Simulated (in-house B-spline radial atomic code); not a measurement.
The closed-shell system Au³³⁺, [Kr] 4d10. All runs are linear response, non-relativistic, without spin-orbit coupling, computed with an in-house B-spline radial code. Wanted, and plotted below: the lowest ¹P (full response) and ³P (Tamm-Dancoff) excitations, 4d→4f, by OLYP, PBE, PBE0, RPBE and TDHF.

The ¹P energy runs from 269.2 eV (TDHF) to 270.2 eV (RPBE), the ³P energy from 214.0 eV (TDHF) to 215.3 eV (RPBE). The gap between the two (full singlet less Tamm-Dancoff triplet) is smallest for PBE (54.9 eV) and largest for TDHF (55.2 eV). Relativity, absent here, matters at this nuclear charge. Spin-orbit splitting, absent here, is large and would split and mix these terms.

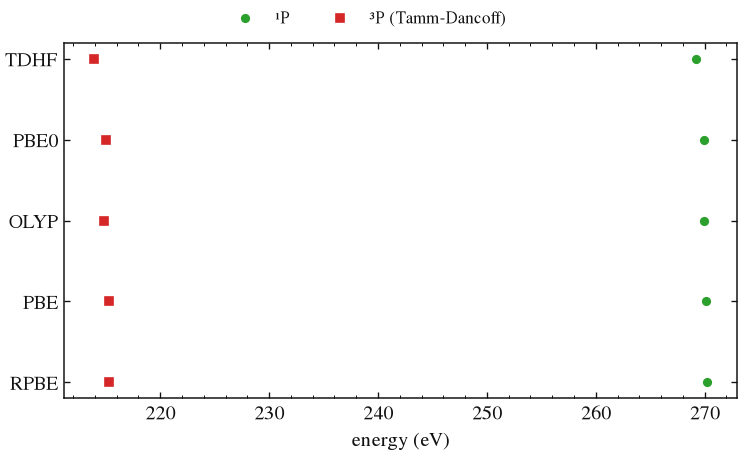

Timing: 5 timed runs behind this needed 0.9 to 1.2 s of wall time each (median 1 s), on one thread of Intel Xeon 6975P-C (Granite Rapids). The hosts were shared, so the times are rough.
